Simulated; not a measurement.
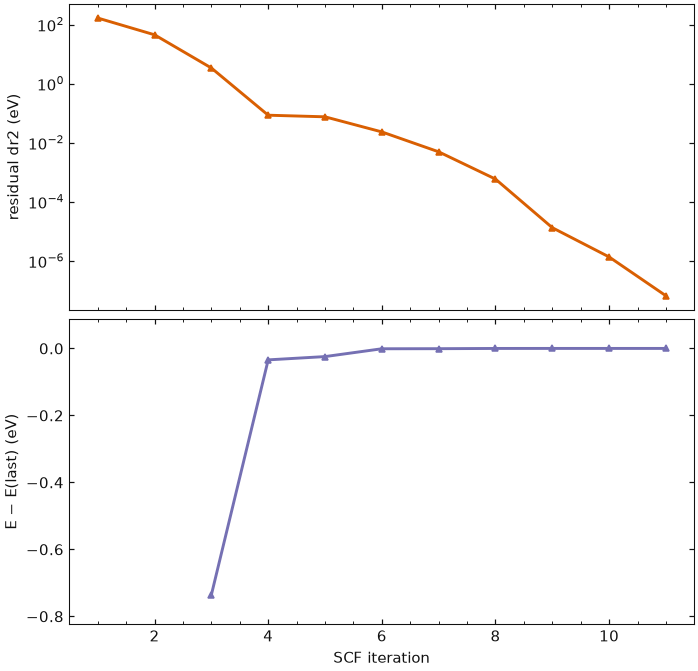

The plot shows the SCF iterations of a calculation: density residual dr2, Harris–Foulkes energy less its last value. The starting density is a sum of atomic densities corrected by a trained network. The first two energies lie far off the scale and aren't drawn.

YbGe2Pd2 (5 atoms in the cell), run with an electronic-structure code.

```
crystal:
  lattice:
    - [-2.102633511, 2.102633511, 5.0770373851]
    - [2.102633511, -2.102633511, 5.0770373851]
    - [2.102633511, 2.102633511, -5.0770373851]
  atoms:
    - { symbol: Yb, position: [0.0, 0.0, 0.0] }
    - { symbol: Pd, position: [0.75, 0.25, 0.5] }
    - { symbol: Pd, position: [0.25, 0.75, 0.5] }
    - { symbol: Ge, position: [0.3798583576, 0.3798583576, 0.0] }
    - { symbol: Ge, position: [0.6201416424, 0.6201416424, 0.0] }
basis:
  ecutwfc: 420
kpoints:
  mp_grid: { grid: [10, 10, 10] }
hamiltonian:
  xc: pbesol
scf:
  occupations: { method: fermi_dirac, width: 5.0 }
  max_iter: 80
output:
  forces: true
  eigenvalues: true
  stress: true
```

Command:
```bash
dft run input.yaml --threads 8 --pin off --max-ram 14336MiB --backend cpu --events-out ev --progress --plain --runs-dir out
```

> How did this run end?

Converged, in 11 iterations. The residual falls at every step.

> Read the residual at the first and at the last step drawn.

It starts near 200 and ends near 7 × 10⁻⁸ eV.

> Is anything amiss with this input?

The input holds a fault (a smearing of electronvolts). The SCF closed all the same, which doesn't make the results meaningful for the real system.

Cost: the run behind this (5 atoms in its input) took 32 s on 8 threads of Intel Xeon Platinum 8175M (Skylake/Cascade Lake), with a peak memory of 2.2 GiB. The host was shared, so the time is rough. The program was a development build.
